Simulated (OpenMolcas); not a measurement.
# A workflow on Si3H8 (trisilane)

Aim: a single-point energy (HF/ANO-R0), then a single-point energy (CASSCF(2,2)/ANO-R1), then the energy along one coordinate (CASPT2(2,2)/ANO-R1), then the energy along one coordinate (SC-NEVPT2(2,2)/ANO-R1), then an energy scan (MC-PDFT[tPBE](2,2)/ANO-R1) of Si3H8 (trisilane). 

Program for the calculation: OpenMolcas 26.06.

### Step 1. The system as given

The species is Si3H8 (11 atoms), meant as a singlet with charge 0. As SMILES, `[SiH3][SiH2][SiH3]`. The coordinates come from a PBE0-D4/def2-TZVP relaxation.

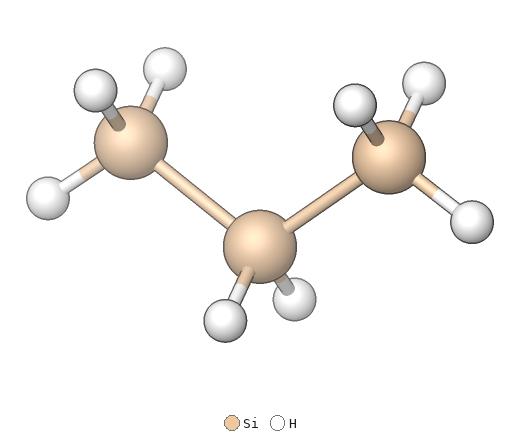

Viewed from a chosen angle; silicon light orange, hydrogen white.

### Step 2. The energy at HF/ANO-R0 (sfX2C) (run 1)

Contents of struct.xyz:

```xyz
11

Si    -1.292570     1.366730    -0.525270
Si    -0.462570    -0.807300    -0.296320
Si     1.631930    -0.774400     0.742750
H     -2.625850     1.367720    -1.185120
H     -0.354030     2.180440    -1.344070
H     -1.422540     2.000090     0.814640
H     -0.343400    -1.440160    -1.640160
H     -1.410380    -1.620800     0.516390
H      1.515950    -0.154940     2.090430
H      2.583820     0.031780    -0.068050
H      2.179610    -2.149160     0.894770
```

Contents of step1.inp:

```
* H8Si3 Hartree-Fock
>>> EXPORT MOLCAS_PRINT=2

&GATEWAY
 Coord
 struct.xyz
 Basis
 ANO-R0
 Group
 NoSym

&SEWARD

&SCF
 PrOrbitals
 0

&LOCALISATION
 Occupied
 Freeze
 Pipek-Mezey

&LOCALISATION
 FileOrb
 $Project.LocOrb
 Virtual
 Pipek-Mezey
```

Run with:

```sh
$ export MOLCAS_MEM=1860
$ pymolcas step1.inp > step1.log
```

Output, cut to the lines that bear on the results:

```text
--- Start Module: gateway ---
[...]
--- Stop Module: gateway /rc=_RC_ALL_IS_WELL_ ---
[...]
      Basis functions           35
[...]
       Convergence after   8 Iterations
[...]
::    Total SCF energy                               -872.4462643920
[...]
      Total spin, S                                     0.0000000000
[...]
      Total electronic charge=   50.000000
      Total            charge=   -0.000000
[...]
      Dipole Moment (debye):
      Origin of the operator (angstrom)=   -0.0361   -0.0630   -0.0231
                   X= -1.5089E-01               Y= -2.6309E-01               Z= -9.6244E-02           Total=  3.1819E-01
      Quadrupole Moment (debye*angstrom):
[...]
--- Start Module: localisation ---
[...]
--- Stop Module: localisation /rc=_RC_ALL_IS_WELL_ ---
--- Start Module: localisation ---
[...]
--- Stop Module: localisation /rc=_RC_ALL_IS_WELL_ ---
[...]
```

It took 6.3 s on 1 thread of AMD EPYC 7R43 (Zen 3), shared host; peak memory 0.37 GiB.

### Step 3. The energy at CASSCF(2,2)/ANO-R1 (sfX2C, RICD fitting) (run 2)

struct.xyz is that of step 2.

Contents of step2.inp:

```
>>> EXPORT MOLCAS_PRINT=2
&gateway
coord=struct.xyz
basis=ANO-R0
group=NoSym
&seward
&rasscf
fileorb=$CurrDir/step1.LocOrb
alter=2
1 16 25
1 26 33
spin=1
nactel=2 0 0
inactive=24
ras2=2
orblisting=Nothing
>>> COPY $Project.RunFile RUNFIL1
>>> COPY $Project.RasOrb INPORB
&gateway
coord=struct.xyz
basis=ANO-R1
group=NoSym
ricd
&seward
>>> COPY $Project.RunFile RUNFIL2
&expbas
&rasscf
fileorb=$Project.ExpOrb
spin=1
nactel=2 0 0
inactive=24
ras2=2
orblisting=Nothing
```

Run with:

```sh
$ export MOLCAS_MEM=1860
$ pymolcas step2.inp > step2.log
```

Output, cut to the lines that bear on the results:

```text
--- Start Module: gateway ---
[...]
      Basis functions           35
[...]
      Number of active orbitals                  2
[...]
      Spin quantum number                      0.0
[...]
      Active orbitals                            2
[...]
      Number of CSFs                             3
[...]
      Number of root(s) required                 1
[...]
      Convergence after  9 iterations
[...]
      printout of CI-coefficients larger than  0.05 for root  1
      energy=    -872.453942
      conf/sym  11     Coeff  Weight
             1  20   0.99499 0.99000
             3  02  -0.10001 0.01000
      Natural orbitals and occupation numbers for root  1
      sym 1:   1.979996   0.020004
      ************************************************************************************************************************
      *                                                    Final results                                                     *
[...]
::    RASSCF root number  1 Total energy:   -872.45394182
[...]
      Basis functions           94
[...]
      Convergence after 15 iterations
[...]
::    RASSCF root number  1 Total energy:   -873.28786377
[...]
      Total electronic charge=   50.000000
      Total            charge=   -0.000000
[...]
```

Run time: 15 s. Hardware: 1 thread of AMD EPYC 7R43 (Zen 3), shared host; peak memory 0.38 GiB.

### Step 4. An energy scan at CASPT2(2,2)/ANO-R1 (sfX2C, RICD fitting, ipea shift 0.25 Eh, pt2 variant SS) (run 3)

Contents of step3.input:

```
* H8Si3 CASPT2
>>> COPY $CurrDir/step2.RasOrb $Project.RasOrb
>>> ForEach K in (1, 2, 3, 4, 5, 6, 7, 8, 9)

&GATEWAY
 COORD=$CurrDir/point$K.xyz
 BASIS=ANO-R1
 GROUP=NoSym
 RICD

&SEWARD

&RASSCF
 FILEORB=$Project.RasOrb
 SPIN=1
 NACTEL=2 0 0
 INACTIVE=24
 RAS2=2
 ORBLISTING=Nothing

&CASPT2
 IMAGINARY=0.2
 FROZEN=15
>>> EndDo
```

Run with:

```sh
$ export MOLCAS_MEM=1860
$ pymolcas step3.input > step3.log
```

Output:

```text
--- Start Module: gateway ---

                                              &GATEWAY

                       available to each process: 1.9 GB of memory, 1 thread

++    Symmetry information:
      ---------------------

                    Character Table for C1

                             E
                    a        1  x, y, xy, Rz, z, xz, Ry, yz, Rx, I
--

++    Basis set information:
      ----------------------

      Basis set label: SI.ANO-R...4S3P1D.

      Electronic valence basis set:
      ------------------
      Associated Effective Charge  14.000000 au
      Associated Actual Charge     14.000000 au
      Nuclear Model: Finite nucleus - Gaussian distribution
        Gaussian exponent, Xi/bohr**(-2):  4.34677E+08

      Shell  nPrim  nBasis  Cartesian Spherical Contaminant
         s      16       4        X
         p      11       3        X
         d       7       1                 X

      Basis set label: H.ANO-R...2S1P.

      Electronic valence basis set:
      ------------------
      Associated Effective Charge   1.000000 au
      Associated Actual Charge      1.000000 au
      Nuclear Model: Finite nucleus - Gaussian distribution
        Gaussian exponent, Xi/bohr**(-2):  2.12482E+09

      Shell  nPrim  nBasis  Cartesian Spherical Contaminant
         s       7       2        X
         p       4       1        X
--

++    Molecular structure info:
      -------------------------

                    ************************************************
                    **** Cartesian Coordinates / bohr, angstrom ****
                    ************************************************

     Center  Label                x              y              z                     x              y              z
        1      SI1             -2.285431       2.171061      -0.949262             -1.209398       1.148876      -0.502328
        2      SI2             -0.874131      -1.525576      -0.559964             -0.462570      -0.807300      -0.296320
        3      SI3              3.083901      -1.463404       1.403594              1.631930      -0.774400       0.742750
[... 7 lines of this table left out ...]
       11      H11              4.118866      -4.061324       1.690870              2.179610      -2.149160       0.894770

                    ***************************************
                    *    InterNuclear Distances / bohr    *
                    ***************************************

               1 SI1           2 SI2           3 SI3           4 H4            5 H5            6 H6
    1 SI1      0.000000
    2 SI2      3.975984        0.000000
    3 SI3      6.897463        4.418760        0.000000
    4 H4       2.811210        5.639830        9.402959        0.000000
[... 6 lines of this table left out ...]
   11 H11      9.318151        6.035419        2.811204       11.558979        9.967558        9.971301

               7 H7            8 H8            9 H9           10 H10          11 H11
    7 H7       0.000000
    8 H8       4.559602        0.000000
    9 H9       8.242819        6.863051        0.000000
   10 H10      6.867472        8.242808        4.564479        0.000000
   11 H11      6.890153        6.894358        4.569450        4.569429        0.000000

                    *******************************************
                    *    InterNuclear Distances / angstrom    *
                    *******************************************

               1 SI1           2 SI2           3 SI3           4 H4            5 H5            6 H6
    1 SI1      0.000000
    2 SI2      2.104000        0.000000
    3 SI3      3.649980        2.338307        0.000000
    4 H4       1.487629        2.984469        4.975832        0.000000
[... 6 lines of this table left out ...]
   11 H11      4.930953        3.193806        1.487625        6.116748        5.274604        5.276585

               7 H7            8 H8            9 H9           10 H10          11 H11
    7 H7       0.000000
    8 H8       2.412838        0.000000
    9 H9       4.361912        3.631770        0.000000
   10 H10      3.634110        4.361906        2.415419        0.000000
   11 H11      3.646112        3.648337        2.418049        2.418038        0.000000

                    **************************************
                    *    Valence Bond Angles / degree    *
                    **************************************
                          Atom centers                 Phi
                      4 H4       1 SI1      5 H5       108.72
                      4 H4       1 SI1      6 H6       108.72
                      5 H5       1 SI1      6 H6       108.54
                      7 H7       2 SI2      8 H8       108.11
                      9 H9       3 SI3     10 H10      108.54
                      9 H9       3 SI3     11 H11      108.72
                     10 H10      3 SI3     11 H11      108.72
--

            Nuclear Potential Energy            200.80056876 au

--- Stop Module: gateway /rc=_RC_ALL_IS_WELL_ ---

--- Start Module: seward ---

                                              &SEWARD

                       available to each process: 1.9 GB of memory, 1 thread

[... 126 lines left out ...]
      Convergence after 15 iterations
[... 12 lines left out ...]
      conf/sym  11     Coeff  Weight
[... 14 lines left out ...]
      RASSCF energy for state  1                   -873.26458099
[... 42 lines left out ...]
      Dipole Moment (debye):
[... 124 lines left out ...]
      Imaginary shift                            0.20
[... 51 lines left out ...]
      Total energy:            -873.5678302247
[... 267 lines left out ...]
                                         RASSCF iterations: Energy and convergence statistics
[... 21 lines left out ...]
      energy=    -873.287854
[... 11 lines left out ...]
++    Final optimization conditions:
[... 17 lines left out ...]
      Von Neumann Entropy (Root   1) =  0.06174
[... 111 lines left out ...]
 ###    WARNING: User changed nr of frozen orbitals.                         ###
[... 88 lines left out ...]
      Reference energy:        -873.2878544067
[... 202 lines left out ...]
      Nuclear repulsion energy =  186.57531114
[... 89 lines left out ...]
      printout of CI-coefficients larger than  0.05 for root  1
[... 9 lines left out ...]
      *                                                    Final results                                                     *
[... 19 lines left out ...]
::    RASSCF root number  1 Total energy:   -873.28525247
[... 100 lines left out ...]
      Spin density orbitals for root   1 are written to the SPDORB.1 file
[... 98 lines left out ...]
  FINAL CASPT2 RESULT:
[... 25 lines left out ...]
::    CASPT2 Root  1     Total energy:   -873.58182170
[... 265 lines left out ...]
      Note: transformation to natural orbitals
[... 8 lines left out ...]
      Natural orbitals and occupation numbers for root  1
[... 20 lines left out ...]
      Final state energy(ies):
[... 102 lines left out ...]
      Natural orbitals for root   1 are written to the RASORB.1 file
[... 72 lines left out ...]
 Compute H0 matrices for state    1
[... 33 lines left out ...]
      Reference weight:           0.87831
[... 276 lines left out ...]
      Convergence after 11 iterations
[... 12 lines left out ...]
      conf/sym  11     Coeff  Weight
[... 14 lines left out ...]
      RASSCF energy for state  1                   -873.22955028
[... 42 lines left out ...]
      Dipole Moment (debye):
[... 124 lines left out ...]
      Imaginary shift                            0.20
[... 48 lines left out ...]
      Total energy:            -873.5204037537
[... 268 lines left out ...]
                                         RASSCF iterations: Energy and convergence statistics
[... 21 lines left out ...]
      energy=    -873.202340
[... 11 lines left out ...]
++    Final optimization conditions:
[... 17 lines left out ...]
      Von Neumann Entropy (Root   1) =  0.72138
[... 111 lines left out ...]
 ###    WARNING: User changed nr of frozen orbitals.                         ###
[... 86 lines left out ...]
      Reference energy:        -873.2023395734
[... 204 lines left out ...]
      Nuclear repulsion energy =  152.97500989
[... 89 lines left out ...]
      printout of CI-coefficients larger than  0.05 for root  1
[... 9 lines left out ...]
      *                                                    Final results                                                     *
[... 19 lines left out ...]
::    RASSCF root number  1 Total energy:   -873.19067539
[... 100 lines left out ...]
      Spin density orbitals for root   1 are written to the SPDORB.1 file
[... 95 lines left out ...]
  FINAL CASPT2 RESULT:
[... 27 lines left out ...]
::    CASPT2 Root  1     Total energy:   -873.47696130
[... 265 lines left out ...]
      Note: transformation to natural orbitals
[... 8 lines left out ...]
      Natural orbitals and occupation numbers for root  1
[... 20 lines left out ...]
      Final state energy(ies):
[... 102 lines left out ...]
      Natural orbitals for root   1 are written to the RASORB.1 file
[... 72 lines left out ...]
 Compute H0 matrices for state    1
[... 31 lines left out ...]
      Reference weight:           0.88155
[... 281 lines left out ...]
      Convergence after  5 iterations
[... 12 lines left out ...]
      conf/sym  11     Coeff  Weight
[... 14 lines left out ...]
      RASSCF energy for state  1                   -873.18759675
[... 42 lines left out ...]
      Dipole Moment (debye):
[... 51 lines left out ...]
      NBO located      0.992 non-bonded electrons on atom SI1
      NBO located      0.992 non-bonded electrons on atom SI1
      NBO located      0.987 non-bonded electrons on atom SI2
      NBO located      0.999 non-bonded electrons on atom SI2
      NBO located      1.000 non-bonded electrons on atom SI2
      NBO located      1.000 non-bonded electrons on atom SI2
      NBO located      0.999 non-bonded electrons on atom SI2
      NBO located      0.974 non-bonded electrons on atom SI3
      NBO located      1.000 non-bonded electrons on atom SI3
      NBO located      0.999 non-bonded electrons on atom SI3
      NBO located      0.992 non-bonded electrons on atom SI3
      NBO located      0.992 non-bonded electrons on atom SI3
      The remaining    2.686 electrons are to be considered as diffuse
--

--

      Average orbitals are written to the RASORB file
      Natural orbitals for root   1 are written to the RASORB.1 file
      Spin density orbitals for root   1 are written to the SPDORB.1 file

--- Stop Module: rasscf /rc=_RC_ALL_IS_WELL_ ---
--- Module rasscf spent 3 seconds ---

--- Start Module: caspt2 ---

                                              &CASPT2

                       available to each process: 1.9 GB of memory, 1 thread

 ###############################################################################
 ###    WARNING: User changed nr of frozen orbitals.                         ###
 ###############################################################################

++    Wave function specifications:
      -----------------------------

      Number of closed shell electrons          18
      Number of electrons in active shells       2
      Max number of holes in RAS1 space          0
      Max number of electrons in RAS3 space      0
      Number of inactive orbitals                9
      Number of active orbitals                  2
      Number of secondary orbitals              68
      Spin quantum number                      0.0
      State symmetry                             1
      Number of CSFs                             3
      Number of CASSCF root(s) available         1
      CASPT2 state passed to geometry opt.       1
      A file JOBMIX will be created
      This is a CASSCF or RASSCF reference function
--

++    Orbital specifications:
      -----------------------

      Symmetry species                           1
                                                 a
      Frozen orbitals                           15
      Inactive orbitals                          9
      Active orbitals                            2
      Secondary orbitals                        68
      Deleted orbitals                           0
      Number of basis functions                 94
--

++    CASPT2 specifications:
      ----------------------

      Type of calculation                        SS-CASPT2
      Fock operator                              state-specific
      IPEA shift                                 0.25
      Real shift                                 0.00
      Imaginary shift                            0.20
      The input orbitals will be transformed to quasi-canonical
--

--------------------------------------------------------------------------------
 Estimated memory requirements:
  POLY3 :                   250070
  RHS:                      486104
  SIGMA :                   461140
  PRPCTL:                        0
 Available workspace:    232485298

++ CASPT2 computation for group   1

********************************************************************************
 Multi-State initialization phase begins for group   1
--------------------------------------------------------------------------------
********************************************************************************
 Compute H0 matrices for state    1
--------------------------------------------------------------------------------
--------------------------------------------------------------------------------
 H0 matrices have been computed.

********************************************************************************
  CASPT2 EQUATION SOLUTION
--------------------------------------------------------------------------------

  Total nr of CASPT2 parameters:
   Before reduction:      296825
   After  reduction:      286819

 Variance of |WF0>:       0.6840580862

 The contributions to the second order correlation energy in atomic units.
-----------------------------------------------------------------------------------------------------------------------------
  IT.      VJTU        VJTI        ATVX        AIVX        VJAI        BVAT        BJAT        BJAI        TOTAL       RNORM
-----------------------------------------------------------------------------------------------------------------------------
   1    -0.000000   -0.000001   -0.000000   -0.005145   -0.008715   -0.000008   -0.032875   -0.235581   -0.282324    0.000888
   2    -0.000000   -0.000001   -0.000000   -0.005183   -0.008718   -0.000008   -0.032887   -0.235594   -0.282391    0.000081
   3    -0.000000   -0.000001   -0.000000   -0.005183   -0.008718   -0.000008   -0.032886   -0.235593   -0.282388    0.000005
-----------------------------------------------------------------------------------------------------------------------------

  FINAL CASPT2 RESULT:

      Reference energy:        -873.1875967457
      E2 (Non-variational):      -0.2823876686
      Shift correction:          -0.0029239458
      E2 (Variational):          -0.2853116144
      Total energy:            -873.4729083601
      Residual norm:              0.0000003495
      Reference weight:           0.88157

      Contributions to the CASPT2 correlation energy
      Active & Virtual Only:         -0.0000075937
      One Inactive Excited:          -0.0380691098
      Two Inactive Excited:          -0.2443109650

++ Denominators, etc.
--------------------------------------------------------------------------------------------------------------
 Report on small energy denominators, large coefficients, and large energy contributions.
CASE  SYMM ACTIVE-MIX  NON-ACTIVE INDICES          DENOMINATOR     RHS VALUE       COEFFICIENT     CONTRIBUTION
AIVX     1  Mu1.0004  In1.017 Se1.042               1.19442359     -0.03165322      0.02615642     -0.00082794
BJAIP    1  Se1.033 In1.021 Se1.033 In1.021         1.40849088      0.03717284     -0.02587033     -0.00096167
BJAIP    1  Se1.032 In1.022 Se1.032 In1.022         1.40718768      0.03720105     -0.02591301     -0.00096399
BJAIP    1  Se1.030 In1.024 Se1.030 In1.024         1.15425377      0.03546445     -0.02981996     -0.00105755
BJAIM    1  Se1.030 In1.019 Se1.039 In1.024         1.39739997     -0.03798407      0.02663694     -0.00101178
--

   (Skipping property calculation,
    use PROP keyword to activate)
--

  Total CASPT2 energies:
::    CASPT2 Root  1     Total energy:   -873.47290836

  A NEW JOBIPH FILE NAMED 'JOBMIX' IS PREPARED.
********************************************************************************
--- Stop Module: caspt2 /rc=_RC_ALL_IS_WELL_ ---
--- Module caspt2 spent 1 second ---

>>> END FOREACH

.##################.
.# Happy landing! #.
.##################.

    Timing: Wall=89.24 User=78.78 System=7.15
```

Run time: 90 s. Hardware: 1 thread of AMD EPYC 7R43 (Zen 3), shared host; peak memory 0.086 GiB.

The scan, from its lowest point:

```
Si2–Si1 (Å)  energy (kJ/mol)
      2.104             51.1
      2.338              0.0
      2.572             14.3
      2.923             80.4
      3.391            175.6
      3.975            253.7
      4.677            289.6
      5.612            299.2
      7.015            300.3
```

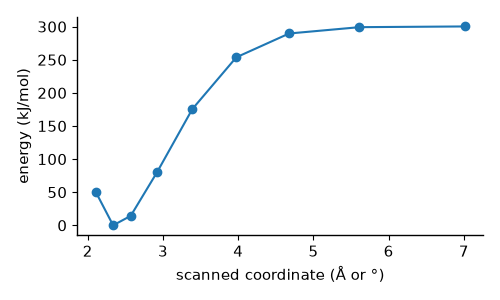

Energy along the scan.

(Part 1 of 3 ends here.)
